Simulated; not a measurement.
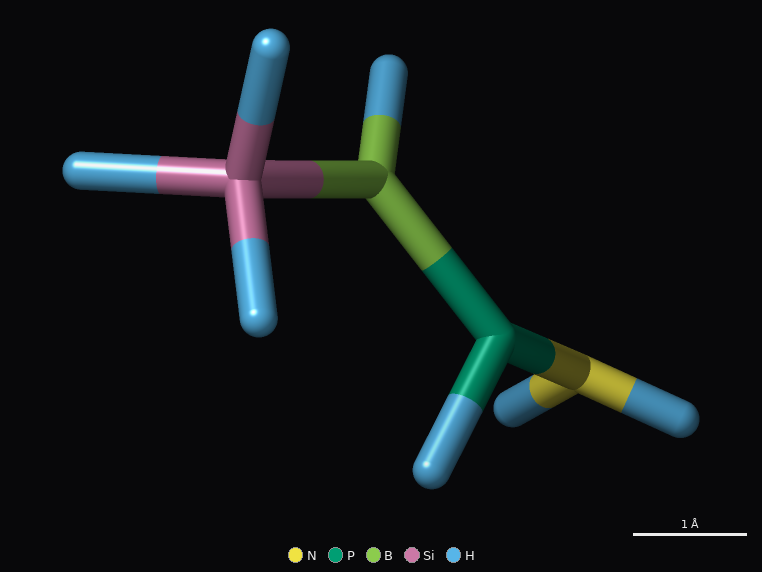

Starting geometry of the run.

Input file:

```yaml
crystal:
  periodic: [false, false, false]
  atoms:
    - {symbol: N, position_ang: [-0.619365, 2.469129, -0.469032]}
    - {symbol: P, position_ang: [-0.780097, 0.826232, -0.174908]}
    - {symbol: B, position_ang: [0.615813, -0.253933, -0.510965]}
    - {symbol: Si, position_ang: [0.544441, -2.069923, 0.327764]}
    - {symbol: H, position_ang: [-0.016458, 3.019231, 0.121144]}
    - {symbol: H, position_ang: [-1.445510, 2.968331, -0.754262]}
    - {symbol: H, position_ang: [-1.296235, 0.602503, 1.120396]}
    - {symbol: H, position_ang: [1.423207, 0.054987, -1.333700]}
    - {symbol: H, position_ang: [0.543961, -3.160798, -0.687229]}
    - {symbol: H, position_ang: [1.750181, -2.260079, 1.186267]}
    - {symbol: H, position_ang: [-0.654536, -2.252581, 1.195126]}
basis:
  gaussian: {orbitals: "6-31G*"}
hamiltonian: {xc: {name: revPBE}, dispersion: d3bjatm}
md: {timestep: 0.5 fs, n_steps: 50, ensemble: nve, temperature: 1500, initial_velocities: maxwell_boltzmann, seed: 640}
```

It was started with:

```sh
dft run in.yaml --threads 2 --pin off --events-out ev --progress --plain --max-ram 4352MiB
```

Result (its end):

```
mean field -19439.75032841 eV, -714.3976478330 hartree, gradient 2.1e-5 eV, S^2 0.000000; 1 other end points of the search recorded, 0 dependent functions left out
the calculation of the forces begins
reference -19439.75037420 eV, -714.3976495158 hartree; 24, 24 occupied and 58, 58 virtual orbitals, 1053 factors
md step    50: t =    25.00 fs  T =   707.4 K  F+E_penalty+E_count = -19440.34434959 eV  E_kin = 0.822976 eV  conserved = -19439.52137366 eV  (30 SCF iters, 3 dispersion substeps)
Total energy: -19440.34439538 eV, -714.4194793916 hartree
Atom 0 at    -0.276830     2.407950    -0.454350 Å, force    -3.142278     0.048415    -1.579466 eV/Å
Atom 1 at    -0.988907     0.746165    -0.150496 Å, force     1.552817     0.053309     0.035735 eV/Å
Atom 2 at     0.633276    -0.239142    -0.625727 Å, force    -1.762291     0.470814     0.686844 eV/Å
Atom 3 at     0.604185    -1.961612     0.318799 Å, force    -0.464331    -1.930764     0.624415 eV/Å
Atom 4 at    -0.071097     2.769097     0.455451 Å, force     0.382979     0.870733     1.067944 eV/Å
Atom 5 at    -1.123070     2.997571    -0.849470 Å, force     1.857445    -0.928945     1.041373 eV/Å
Atom 6 at    -1.291773     0.553331     1.322625 Å, force     0.457439     0.272670    -1.241265 eV/Å
Atom 7 at     1.242864     0.307862    -1.478936 Å, force     0.383697    -0.014298    -0.243951 eV/Å
Atom 8 at     0.454235    -3.305618    -0.454000 Å, force     0.869815     0.607857     0.061586 eV/Å
Atom 9 at     1.693213    -1.994453     1.450479 Å, force    -0.652356    -0.126433    -0.697540 eV/Å
Atom 10 at    -0.795159    -2.222187     0.927959 Å, force     0.517065     0.676642     0.244325 eV/Å
Dipole moment:    -0.119277     0.510459     0.216115 e Å
```

Self-consistency was reached.

Time and hardware: the run behind this (11 atoms in its input) needed 81 s of wall time on 2 threads of Arm Neoverse V1. The host was shared, and the program was a development build.
